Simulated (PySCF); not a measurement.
**Run report: Si2NH6, property calculation**

Si2NH6, multiplicity 2, SMILES [SiH2]N[SiH3], computed with B3LYP/pc-0, UKS (PySCF 2.14.0).

The geometry comes from this level: PBE0-D4/def2-TZVP.

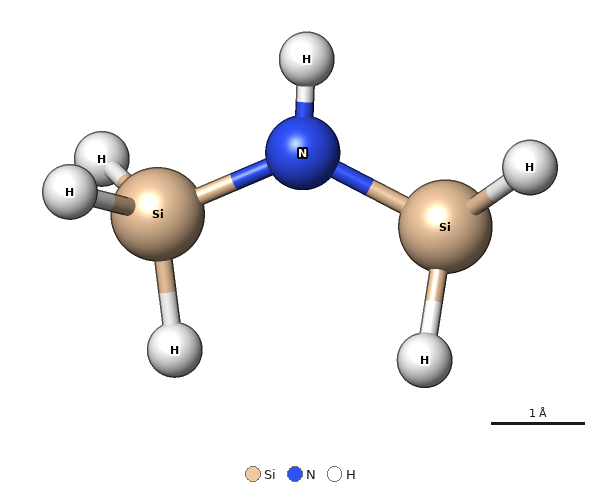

The structure (ball-and-stick view, seen at a tilt). Bond lengths as drawn: H–N 1.01 Å, H–Si 1.48 to 1.49 Å and N–Si 1.73 Å.

**Input (calc.py)**
```python
from pyscf import gto, dft

mol = gto.Mole()
mol.atom = [
    ('Si', (-1.200900, 0.925300, -0.948400)),
    ('N', (0.196900, 0.625800, 0.025200)),
    ('Si', (0.611700, -0.820500, 0.880200)),
    ('H', (-1.616500, -0.372000, -1.554500)),
    ('H', (-0.842900, 1.913400, -2.010900)),
    ('H', (0.764100, 1.439300, 0.222200)),
    ('H', (1.982600, -1.276500, 0.525400)),
    ('H', (-0.378200, -1.853400, 0.488500)),
    ('H', (0.571600, -0.627700, 2.355400)),
]
mol.charge = 0
mol.verbose = 3
mol.basis = 'pc-0'
mol.max_memory = 1860
mol.spin = 1
mol.build()

ks = dft.UKS(mol)
ks.xc = 'b3lyp'
ks.grids.level = 4
ks.conv_tol = 1e-10
ks.kernel()
if not ks.converged:
    ks = ks.newton().run(ks.mo_coeff, ks.mo_occ)

etot = ks.e_tot
print('Final energy', etot)
dip = ks.dip_moment()
pop, q = ks.mulliken_pop()
quad = ks.quad_moment()
```

Machine: 1 thread of Arm Neoverse V1, 24 GiB of memory available, shared host.

Launched with:
```bash
OMP_NUM_THREADS=1 python calc.py
```

**The program's output**
```
WARN: HOMO -0.161989939356324 >= LUMO -0.16198993935631

converged SCF energy = -636.91665953556  <S^2> = 0.75086059  2S+1 = 2.0008604
Final energy -636.9166595355598
Dipole moment(X, Y, Z, Debye):  0.46601,  0.49704,  0.69648
 ** Mulliken pop       alpha | beta **
pop of  0 Si 1s        1.02366 | 1.02358
pop of  0 Si 2s        0.06585 | 0.06548
pop of  0 Si 3s        0.90269 | 0.90250
pop of  0 Si 4s        0.77270 | 0.61367
pop of  0 Si 2px       0.97209 | 0.96787
pop of  0 Si 2py       0.97098 | 0.96989
pop of  0 Si 2pz       0.97120 | 0.96867
pop of  0 Si 3px       0.17506 | 0.10527
pop of  0 Si 3py       0.17348 | 0.15420
pop of  0 Si 3pz       0.16864 | 0.12317
pop of  0 Si 4px       0.34461 | 0.11046
pop of  0 Si 4py       0.29558 | 0.22336
pop of  0 Si 4pz       0.31808 | 0.15932
pop of  1 N 1s        0.24791 | 0.24788
pop of  1 N 2s        0.74660 | 0.74662
pop of  1 N 3s        0.77051 | 0.76176
pop of  1 N 2px       0.31408 | 0.26497
pop of  1 N 2py       0.28063 | 0.26973
pop of  1 N 2pz       0.33443 | 0.29949
pop of  1 N 3px       0.46590 | 0.43228
pop of  1 N 3py       0.41462 | 0.40819
pop of  1 N 3pz       0.51531 | 0.48632
pop of  2 Si 1s        1.02366 | 1.02366
pop of  2 Si 2s        0.06572 | 0.06573
pop of  2 Si 3s        0.90175 | 0.90176
pop of  2 Si 4s        0.66230 | 0.66429
pop of  2 Si 2px       0.97073 | 0.97076
pop of  2 Si 2py       0.97014 | 0.97021
pop of  2 Si 2pz       0.97063 | 0.97063
pop of  2 Si 3px       0.17107 | 0.17169
pop of  2 Si 3py       0.15064 | 0.15206
pop of  2 Si 3pz       0.16596 | 0.16620
pop of  2 Si 4px       0.25438 | 0.25798
pop of  2 Si 4py       0.15688 | 0.15958
pop of  2 Si 4pz       0.22670 | 0.22728
pop of  3 H 1s        0.29812 | 0.27612
pop of  3 H 2s        0.25034 | 0.24620
pop of  4 H 1s        0.30006 | 0.27251
pop of  4 H 2s        0.25617 | 0.24604
pop of  5 H 1s        0.25678 | 0.26106
pop of  5 H 2s        0.08415 | 0.08613
pop of  6 H 1s        0.29417 | 0.28915
pop of  6 H 2s        0.24954 | 0.24426
pop of  7 H 1s        0.29143 | 0.29143
pop of  7 H 2s        0.23960 | 0.23982
pop of  8 H 1s        0.29267 | 0.29133
pop of  8 H 2s        0.25182 | 0.24946
In total            21.00000 | 20.00000
 ** Mulliken atomic charges   ( Nelec_alpha | Nelec_beta ) **
charge of  0Si =      0.45797  (     7.15460      6.38743 )
charge of  1N =     -1.00722  (     4.08998      3.91724 )
charge of  2Si =      0.60761  (     6.69057      6.70183 )
charge of  3H =     -0.07078  (     0.54846      0.52232 )
charge of  4H =     -0.07478  (     0.55623      0.51855 )
charge of  5H =      0.31189  (     0.34093      0.34718 )
charge of  6H =     -0.07713  (     0.54371      0.53341 )
charge of  7H =     -0.06227  (     0.53102      0.53125 )
charge of  8H =     -0.08528  (     0.54449      0.54079 )
Traceless quadrupole moment (Debye*A):
```

**Key numbers**

- outcome: converged
- total energy: −636.916660 hartree
- basis functions: 47
- ⟨S²⟩: 0.751
- dipole moment: 0.97 D
- wall time: 11 s
- peak memory: 0.29 GiB
